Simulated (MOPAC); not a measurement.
B$_{2}$Cl$_{4}$ (charge +1): geometry relaxation (part 1 of 2)

System: B$_{2}$Cl$_{4}$ (13701-67-2), charge +1, multiplicity 2.
Method: PM7-, unrestricted (MOPAC 23.2.5).

The geometry was optimised with PM7-.

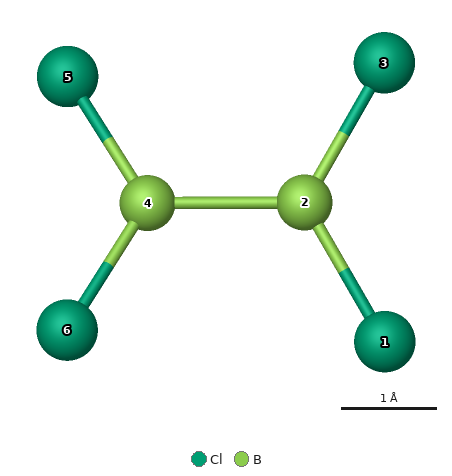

*The structure as given in the input (ball-and-stick view, seen at a tilt; atoms are numbered from 1 in the order of the input).*

Results in brief:

```tsv
quantity	value
outcome	converged
total energy	−43.161459 hartree
dispersion energy	0.000000 hartree
heat of formation	114.28 kcal/mol
basis functions	44
largest force	0.001 eV/Å
⟨S²⟩	0.755
hardware	1 thread of Arm Neoverse V1, 24 GiB of memory available, shared host
peak memory	0.072 GiB
```

Notes:

MOPAC's energies along a path are heats of formation.

The input (b2cl4.mop):
```
CHARGE=1 GNORM=0.05 DISP CYCLES=300 PM7- AUX(PRECISION=6) THREADS=1


Cl -1.707653 1 -1.421969 1 0.239753 1
B -0.189052 1 -0.662738 1 0.451612 1
Cl 0.942809 1 -1.260863 1 1.586775 1
B 0.189864 1 0.667310 1 -0.453170 1
Cl 1.820997 1 1.170274 1 -0.570986 1
Cl -1.054599 1 1.521645 1 -1.258718 1
```

Run as:
```bash
mopac b2cl4.mop
```

Output:
```
MOPAC v23.2.5
PM7- CALCULATION RESULTS

 *  PM7        - The PM7 Hamiltonian to be used
 *
 *
 *
 *                 CHARGE ON SYSTEM = +1
 *
 *
 *
 *  THREADS=1  - MULTI-THREADING NOT USED
 *  CYCLES=    - DO A MAXIMUM OF 300 STEPS
 *  GNORM      - EXIT WHEN GRADIENT NORM DROPS BELOW 0.050
 *  AUX        - OUTPUT AUXILIARY INFORMATION
 *  DISP       - PRINT DISPERSION AND HYDROGEN BOND ENERGIES
CHARGE=1 GNORM=0.05 DISP CYCLES=300 PM7- AUX(PRECISION=6) THREADS=1

   ATOM   CHEMICAL          X               Y               Z
  NUMBER   SYMBOL      (ANGSTROMS)     (ANGSTROMS)     (ANGSTROMS)

     1      Cl         -1.70765300  *  -1.42196900  *   0.23975300  *
     2       B         -0.18905200  *  -0.66273800  *   0.45161200  *
     3      Cl          0.94280900  *  -1.26086300  *   1.58677500  *
     4       B          0.18986400  *   0.66731000  *  -0.45317000  *
     5      Cl          1.82099700  *   1.17027400  *  -0.57098600  *
     6      Cl         -1.05459900  *   1.52164500  *  -1.25871800  *

          CARTESIAN COORDINATES

    NO.       ATOM           X           Y           Z

     1        Cl         -1.7077     -1.4220      0.2398
     2         B         -0.1891     -0.6627      0.4516
     3        Cl          0.9428     -1.2609      1.5868
     4         B          0.1899      0.6673     -0.4532
     5        Cl          1.8210      1.1703     -0.5710
     6        Cl         -1.0546      1.5216     -1.2587

           Empirical Formula: Cl4 B2  =     6 atoms

      MOLECULAR POINT GROUP   :   D2

          UHF CALCULATION, NO. OF ALPHA ELECTRONS =   17
                           NO. OF BETA  ELECTRONS =   16

          Geometry optimization using EF

          DIAGONAL MATRIX USED AS START HESSIAN
```

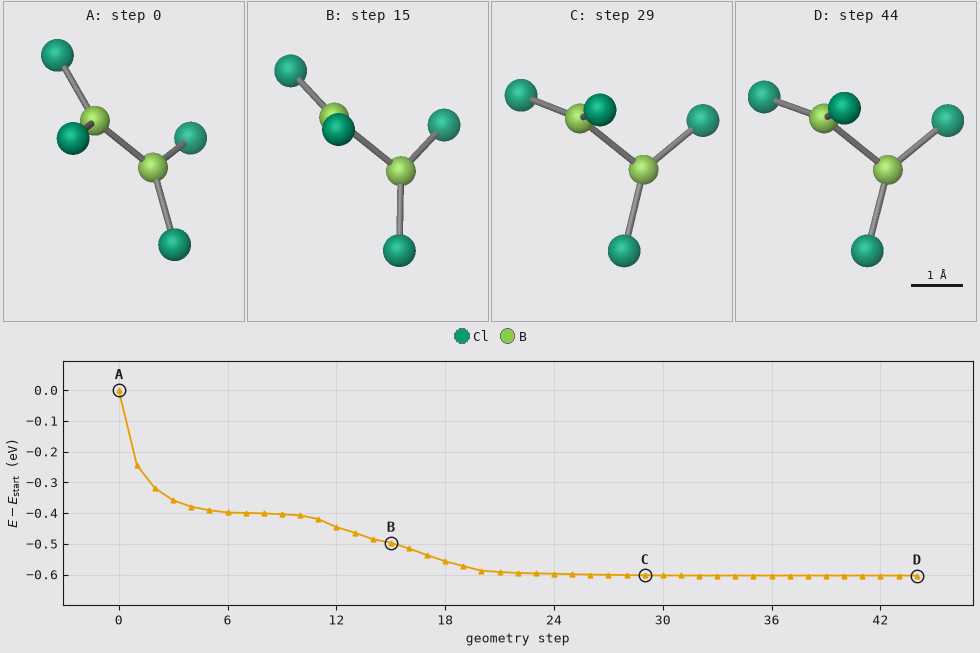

*Frames of the relaxation (ball-and-stick view, seen at a tilt) above the curves, on which the letters mark them (steps are counted from 0).*

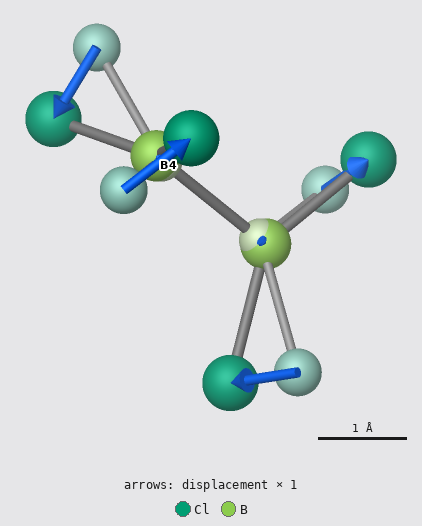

*Start (faint) and end (solid) with the displacements as blue arrows, at true length (ball-and-stick view, seen at a tilt). The two geometries are laid on each other by the best rigid fit.*

The largest moves after the best rigid fit, 0.98 Å, are those of Cl1, Cl3, Cl5 and Cl6. By element the largest moves are Cl 0.98 Å, B 0.08 Å. Among the contacts that change: B2–B4 1.653 → 1.816 Å, B2–Cl3 1.711 → 1.651 Å. Among the angles that change: Cl1–B2–Cl3 120.9° → 140.3°, Cl1–B2–B4 119.5° → 109.8°. After 44 geometry steps the energy has fallen by 0.603 eV. Largest force component: 2.2 eV/Å at the start, 0.00084 eV/Å at the end. (Atoms are counted from 1 in the order of the input.)

```
 CYCLE:     1 TIME:   0.016 TIME LEFT:  2.00D  GRAD.:   101.363 HEAT:  128.1988
 CYCLE:     2 TIME:   0.008 TIME LEFT:  2.00D  GRAD.:    76.981 HEAT:  122.5655
 CYCLE:     3 TIME:   0.012 TIME LEFT:  2.00D  GRAD.:    50.797 HEAT:  120.8333
 CYCLE:     4 TIME:   0.012 TIME LEFT:  2.00D  GRAD.:    28.342 HEAT:  119.9334
 CYCLE:     5 TIME:   0.008 TIME LEFT:  2.00D  GRAD.:    13.673 HEAT:  119.4511
 CYCLE:     6 TIME:   0.012 TIME LEFT:  2.00D  GRAD.:     7.865 HEAT:  119.1859
 CYCLE:     7 TIME:   0.008 TIME LEFT:  2.00D  GRAD.:     3.710 HEAT:  119.0200
 CYCLE:     8 TIME:   0.008 TIME LEFT:  2.00D  GRAD.:     3.083 HEAT:  118.9837
 CYCLE:     9 TIME:   0.012 TIME LEFT:  2.00D  GRAD.:     3.259 HEAT:  118.9477
 CYCLE:    10 TIME:   0.008 TIME LEFT:  2.00D  GRAD.:     4.394 HEAT:  118.8892
 CYCLE:    11 TIME:   0.008 TIME LEFT:  2.00D  GRAD.:     6.736 HEAT:  118.7973
 CYCLE:    12 TIME:   0.012 TIME LEFT:  2.00D  GRAD.:    19.001 HEAT:  118.5303
 CYCLE:    13 TIME:   0.012 TIME LEFT:  2.00D  GRAD.:    29.039 HEAT:  117.9172
 CYCLE:    14 TIME:   0.027 TIME LEFT:  2.00D  GRAD.:    29.009 HEAT:  117.5095
 CYCLE:    15 TIME:   0.008 TIME LEFT:  2.00D  GRAD.:     7.762 HEAT:  117.0196
 CYCLE:    16 TIME:   0.008 TIME LEFT:  2.00D  GRAD.:     5.867 HEAT:  116.7450
 CYCLE:    17 TIME:   0.012 TIME LEFT:  2.00D  GRAD.:     8.472 HEAT:  116.3177
 CYCLE:    18 TIME:   0.008 TIME LEFT:  2.00D  GRAD.:    21.494 HEAT:  115.8227
 CYCLE:    19 TIME:   0.012 TIME LEFT:  2.00D  GRAD.:    18.802 HEAT:  115.3571
 CYCLE:    20 TIME:   0.012 TIME LEFT:  2.00D  GRAD.:    27.123 HEAT:  114.9945
 CYCLE:    21 TIME:   0.020 TIME LEFT:  2.00D  GRAD.:    15.511 HEAT:  114.6487
 CYCLE:    22 TIME:   0.016 TIME LEFT:  2.00D  GRAD.:    15.241 HEAT:  114.5562
 CYCLE:    23 TIME:   0.008 TIME LEFT:  2.00D  GRAD.:     5.007 HEAT:  114.4746
 CYCLE:    24 TIME:   0.012 TIME LEFT:  2.00D  GRAD.:     3.102 HEAT:  114.4503
 CYCLE:    25 TIME:   0.008 TIME LEFT:  2.00D  GRAD.:     4.137 HEAT:  114.4222
 CYCLE:    26 TIME:   0.008 TIME LEFT:  2.00D  GRAD.:     3.649 HEAT:  114.3874
 CYCLE:    27 TIME:   0.008 TIME LEFT:  2.00D  GRAD.:     3.035 HEAT:  114.3576
 CYCLE:    28 TIME:   0.008 TIME LEFT:  2.00D  GRAD.:     2.596 HEAT:  114.3430
 CYCLE:    29 TIME:   0.012 TIME LEFT:  2.00D  GRAD.:     2.401 HEAT:  114.3206
 CYCLE:    30 TIME:   0.008 TIME LEFT:  2.00D  GRAD.:     1.729 HEAT:  114.3031
 CYCLE:    31 TIME:   0.012 TIME LEFT:  2.00D  GRAD.:     1.112 HEAT:  114.2913
 CYCLE:    32 TIME:   0.008 TIME LEFT:  2.00D  GRAD.:     0.877 HEAT:  114.2887
 CYCLE:    33 TIME:   0.012 TIME LEFT:  2.00D  GRAD.:     0.961 HEAT:  114.2864
 CYCLE:    34 TIME:   0.008 TIME LEFT:  2.00D  GRAD.:     0.528 HEAT:  114.2855
 CYCLE:    35 TIME:   0.008 TIME LEFT:  2.00D  GRAD.:     0.433 HEAT:  114.2852
 CYCLE:    36 TIME:   0.008 TIME LEFT:  2.00D  GRAD.:     0.588 HEAT:  114.2851
 CYCLE:    37 TIME:   0.008 TIME LEFT:  2.00D  GRAD.:     0.218 HEAT:  114.2846
 CYCLE:    38 TIME:   0.008 TIME LEFT:  2.00D  GRAD.:     0.154 HEAT:  114.2845
 CYCLE:    39 TIME:   0.008 TIME LEFT:  2.00D  GRAD.:     0.113 HEAT:  114.2845
 CYCLE:    40 TIME:   0.008 TIME LEFT:  2.00D  GRAD.:     0.141 HEAT:  114.2844
 CYCLE:    41 TIME:   0.008 TIME LEFT:  2.00D  GRAD.:     0.133 HEAT:  114.2844
 CYCLE:    42 TIME:   0.008 TIME LEFT:  2.00D  GRAD.:     0.103 HEAT:  114.2843
 CYCLE:    43 TIME:   0.008 TIME LEFT:  2.00D  GRAD.:     0.072 HEAT:  114.2843
 CYCLE:    44 TIME:   0.008 TIME LEFT:  2.00D  GRAD.:     0.079 HEAT:  114.2843
 CYCLE:    45 TIME:   0.008 TIME LEFT:  2.00D  GRAD.:     0.040 HEAT:  114.2843

     GRADIENT =  0.03953 IS LESS THAN CUTOFF =  0.05000

 -------------------------------------------------------------------------------
 CHARGE=1 GNORM=0.05 DISP CYCLES=300 PM7- AUX(PRECISION=6) THREADS=1

     GEOMETRY OPTIMISED USING EIGENVECTOR FOLLOWING (EF).
     SCF FIELD WAS ACHIEVED

                              PM7- CALCULATION

          FINAL HEAT OF FORMATION =        114.28428 KCAL/MOL =     478.16542 KJ/MOL

          TOTAL ENERGY            =     -27084.22444 KCAL/MOL = ELECTRONIC ENERGY + CORE-CORE REPULSION
          ENERGY OF ATOMS         =      27198.50872 KCAL/MOL
                              SUM =        114.28428 KCAL/MOL
          DISPERSION ENERGY       =          0.00000 KCAL/MOL
                              SUM =        114.28428 KCAL/MOL = FINAL HEAT OF FORMATION

          TOTAL ENERGY            =      -1174.48313 EV
          ELECTRONIC ENERGY       =      -3263.36516 EV
          CORE-CORE REPULSION     =       2088.88203 EV
          COSMO AREA              =        149.10 SQUARE ANGSTROMS
          COSMO VOLUME            =        145.35 CUBIC ANGSTROMS

          GRADIENT NORM           =          0.03953          =       0.01614 PER ATOM
          IONIZATION POTENTIAL    =         14.642630 EV
          ALPHA SOMO LUMO (EV)    =        -14.643 -7.003
          BETA  SOMO LUMO (EV)    =        -16.551 -9.081
          NO. OF ALPHA ELECTRONS  =         17
          NO. OF BETA  ELECTRONS  =         16
          MOLECULAR WEIGHT        =        163.4320         POINT GROUP:  D2d

          MOLECULAR DIMENSIONS (Angstroms)

            Atom       Atom       Distance
           Cl     5   Cl     3     3.66974
           Cl     1   Cl     6     3.51612
           Cl     5   Cl     1     2.19701

          SCF CALCULATIONS        =         50

          WALL-CLOCK TIME         =      0.461 SECONDS
          COMPUTATION TIME        =      0.460 SECONDS

   ATOM   CHEMICAL          X               Y               Z
  NUMBER   SYMBOL      (ANGSTROMS)     (ANGSTROMS)     (ANGSTROMS)

     1      Cl         -1.08575898  *  -1.79012884  *  -0.41978271  *
     2       B         -0.21263258  *  -0.72786812  *   0.49486295  *
     3      Cl          0.39674448  *  -0.56893047  *   2.02142589  *
     4       B          0.21407307  *   0.73248339  *  -0.49603055  *
     5      Cl          1.66088322  *   0.49443391  *  -1.25549090  *
     6      Cl         -0.97066176  *   1.87368852  *  -0.34954386  *

                             CARTESIAN COORDINATES

   1   Cl       -1.085758984    -1.790128845    -0.419782707
   2    B       -0.212632582    -0.727868125     0.494862953
   3   Cl        0.396744478    -0.568930471     2.021425891
   4    B        0.214073070     0.732483388    -0.496030551
   5   Cl        1.660883224     0.494433910    -1.255490899
   6   Cl       -0.970661762     1.873688516    -0.349543859

           Empirical Formula: Cl4 B2  =     6 atoms

      MOLECULAR POINT GROUP   :   D2d

          ALPHA EIGENVALUES
 -31.84165 -31.39319 -31.05083 -31.05063 -21.94163 -20.49631 -20.13830 -20.13762
 -19.36298 -18.12911 -18.12880 -17.32152 -16.95191 -16.95182 -16.80058 -16.73698
 -14.64263  -7.00290  -7.00241  -6.21616  -5.27828  -5.27817  -3.74210  -2.92206
  61.03350  61.03390  61.28457  61.28476  61.29084  61.31041  61.36335  61.63812
  61.74518  62.05459  62.05540  62.36127  62.52426  62.70000  62.90891  62.90952
  63.19552  63.19610  63.19656  63.55472

           BETA EIGENVALUES
 -31.28363 -30.82091 -30.45942 -30.45922 -21.42719 -20.52537 -20.06101 -20.06035
 -19.29687 -18.12263 -18.12232 -16.75583 -16.72760 -16.69464 -16.55093 -16.55087
  -9.08144  -7.02265  -7.02220  -6.05001  -5.20892  -5.20890  -3.84011  -2.80322
  61.10589  61.10629  61.31763  61.36753  61.36773  61.37182  61.38574  61.73698
  61.81799  62.09260  62.09341  62.43425  62.57390  62.78197  62.99008  62.99070
  63.24245  63.24318  63.29357  63.64751

              NET ATOMIC CHARGES AND DIPOLE CONTRIBUTIONS

  ATOM NO.   TYPE          CHARGE      No. of ELECS.   s-Pop       p-Pop       d-Pop
    1         Cl           0.098765        6.9012     1.98816     4.91077     0.00231
    2          B           0.302292        2.6977     0.71255     1.98516
    3         Cl           0.098933        6.9011     1.98815     4.91061     0.00230
    4          B           0.302272        2.6977     0.71254     1.98519
    5         Cl           0.099036        6.9010     1.98815     4.91051     0.00230
    6         Cl           0.098701        6.9013     1.98816     4.91083     0.00231
 DIPOLE           X         Y         Z       TOTAL
 POINT-CHG.     0.004    -0.000     0.001     0.004
 HYBRID        -0.001     0.001     0.001     0.001
 SUM            0.003     0.000     0.001     0.003

          ATOMIC ORBITAL ELECTRON POPULATIONS

     Atom    s        px        py        pz      x^2-y^2     xz        z^2       yz        xy
    1 Cl   1.98816   1.65317   1.57872   1.67888   0.00040   0.00041   0.00038   0.00050   0.00062
    2  B   0.71255   0.51095   0.70633   0.76788
    3 Cl   1.98815   1.74497   1.83783   1.32781   0.00011   0.00061   0.00089   0.00056   0.00013
    4  B   0.71254   0.71721   0.72442   0.54356
    5 Cl   1.98815   1.38515   1.83431   1.69104   0.00053   0.00075   0.00031   0.00021   0.00050
    6 Cl   1.98816   1.54745   1.54172   1.82167   0.00057   0.00025   0.00034   0.00032   0.00082

                    (SZ)    =    0.500000
                    (S**2)  =    0.754826

          ATOMIC ORBITAL SPIN POPULATIONS

    Atom   Total    s     px     py     pz   x^2-y^2  xz     z^2    yz     xy
         Atomic
    1 Cl  0.1344  0.001  0.011  0.089  0.034 -0.000  0.000 -0.000  0.000 -0.000
    2  B  0.2312  0.034  0.004  0.136  0.057
    3 Cl  0.1344  0.001  0.008  0.079  0.046  0.000  0.000 -0.000 -0.000  0.000
    4  B  0.2312  0.034  0.003  0.136  0.059
    5 Cl  0.1343  0.001  0.012  0.079  0.042  0.000 -0.000  0.000 -0.000 -0.000
    6 Cl  0.1345  0.001  0.006  0.089  0.038 -0.000  0.000 -0.000 -0.000  0.000

 *                    *
 * JOB ENDED NORMALLY *
 *                    *

 TOTAL JOB TIME:             0.46 SECONDS

 == MOPAC DONE ==
```

Trajectory as extended XYZ (Å, eV, eV/Å), 45 frames, from step=0 to step=44:
```
6
Properties=species:S:1:pos:R:3:forces:R:3 step=0 energy=5.55922
Cl   -1.7077   -1.4220    0.2398    0.7768   0.6793  -0.1907
B    -0.1891   -0.6627    0.4516   -0.6259  -2.1968   1.4953
Cl    0.9428   -1.2609    1.5868   -0.3966   0.6554  -0.7176
B     0.1899    0.6673   -0.4532    0.6258   2.1977  -1.4955
Cl    1.8210    1.1703   -0.5710   -0.8060  -0.6139   0.2748
Cl   -1.0546    1.5216   -1.2587    0.4259  -0.7217   0.6337
6
Properties=species:S:1:pos:R:3:forces:R:3 step=1 energy=5.31494
Cl   -1.6916   -1.3984    0.2251   -0.2351   0.1805  -0.2547
B    -0.2019   -0.7411    0.5539   -1.2828   0.2000  -1.0687
Cl    0.9329   -1.2321    1.5499    1.5902  -0.3229   1.2172
B     0.2027    0.7457   -0.5555    0.9097  -0.3284   0.5520
Cl    1.8050    1.1483   -0.5487    0.4334  -0.2162   0.1188
Cl   -1.0448    1.4913   -1.2294   -1.4155   0.4870  -0.5646
6
Properties=species:S:1:pos:R:3:forces:R:3 step=2 energy=5.23983
Cl   -1.6906   -1.3857    0.2101   -0.8874  -0.2342  -0.3522
B    -0.2270   -0.7614    0.5031    1.2441  -0.0358   0.7271
Cl    0.9631   -1.2411    1.6002   -0.3502   0.4388  -0.5437
B     0.2207    0.7612   -0.5535   -0.1957  -0.1764   0.2135
Cl    1.8048    1.1354   -0.5557    0.8081  -0.0780   0.1038
Cl   -1.0718    1.5031   -1.2308   -0.6189   0.0857  -0.1485
6
Properties=species:S:1:pos:R:3:forces:R:3 step=3 energy=5.20080
Cl   -1.7057   -1.3915    0.1964    0.0588   0.1612  -0.1181
B    -0.2122   -0.7602    0.5399   -0.1879  -0.1298  -0.0716
Cl    0.9709   -1.2311    1.5882    0.1586   0.1529   0.0318
B     0.2231    0.7503   -0.5196   -0.6845   0.4104  -0.3274
Cl    1.8220    1.1284   -0.5551    0.2731  -0.1382   0.0844
Cl   -1.0912    1.5112   -1.2447    0.3820  -0.4566   0.4010
6
Properties=species:S:1:pos:R:3:forces:R:3 step=4 energy=5.17989
Cl   -1.7109   -1.3865    0.1833    0.1870   0.1640  -0.0567
B    -0.2120   -0.7616    0.5371   -0.1636  -0.1699  -0.0298
Cl    0.9741   -1.2198    1.5923    0.0226   0.1709  -0.0635
B     0.2106    0.7601   -0.5356    0.2739   0.0988   0.0522
Cl    1.8309    1.1219   -0.5553   -0.1130  -0.2116   0.0701
Cl   -1.0913    1.4969   -1.2251   -0.2068  -0.0522   0.0277
6
Properties=species:S:1:pos:R:3:forces:R:3 step=5 energy=5.16839
Cl   -1.7087   -1.3770    0.1733   -0.0306   0.0197  -0.0829
B    -0.2158   -0.7732    0.5348    0.0305   0.0094  -0.0123
Cl    0.9786   -1.2049    1.5889    0.0311   0.1095  -0.0205
B     0.2138    0.7701   -0.5333    0.1698  -0.0174   0.0720
Cl    1.8326    1.1075   -0.5503   -0.0009  -0.1320   0.0419
Cl   -1.0994    1.4878   -1.2168   -0.1999   0.0107   0.0018
6
Properties=species:S:1:pos:R:3:forces:R:3 step=6 energy=5.16120
Cl   -1.7109   -1.3683    0.1536    0.0250  -0.0287  -0.0285
B    -0.2165   -0.7808    0.5335    0.0178   0.0615  -0.0209
Cl    0.9871   -1.1829    1.5882   -0.0310   0.0507  -0.0097
B     0.2179    0.7794   -0.5269    0.0127  -0.0600   0.0274
Cl    1.8383    1.0860   -0.5465    0.0434  -0.0518   0.0005
Cl   -1.1132    1.4776   -1.2030   -0.0679   0.0283   0.0312
6
Properties=species:S:1:pos:R:3:forces:R:3 step=7 energy=5.15962
Cl   -1.7104   -1.3664    0.1448    0.0456  -0.0452  -0.0097
B    -0.2166   -0.7804    0.5311    0.0040   0.0597  -0.0177
Cl    0.9887   -1.1717    1.5878   -0.0479   0.0267   0.0025
B     0.2186    0.7798   -0.5241    0.0014  -0.0470   0.0045
Cl    1.8416    1.0759   -0.5459    0.0104  -0.0304  -0.0197
Cl   -1.1189    1.4742   -1.1947   -0.0134   0.0361   0.0401
6
Properties=species:S:1:pos:R:3:forces:R:3 step=8 energy=5.15806
Cl   -1.7079   -1.3678    0.1352    0.0679  -0.0525   0.0052
B    -0.2167   -0.7762    0.5273   -0.0152   0.0300  -0.0055
Cl    0.9875   -1.1592    1.5891   -0.0625   0.0102   0.0135
B     0.2197    0.7772   -0.5223   -0.0165  -0.0226  -0.0135
Cl    1.8443    1.0649   -0.5478    0.0005  -0.0106  -0.0411
Cl   -1.1235    1.4731   -1.1833    0.0257   0.0455   0.0414
6
Properties=species:S:1:pos:R:3:forces:R:3 step=9 energy=5.15552
Cl   -1.7009   -1.3746    0.1196    0.0851  -0.0565   0.0163
B    -0.2173   -0.7668    0.5212   -0.0335  -0.0345   0.0213
Cl    0.9813   -1.1399    1.5946   -0.0766  -0.0020   0.0277
B     0.2211    0.7701   -0.5211   -0.0250   0.0315  -0.0349
Cl    1.8479    1.0483   -0.5559   -0.0131   0.0058  -0.0683
Cl   -1.1284    1.4760   -1.1624    0.0631   0.0557   0.0378
```
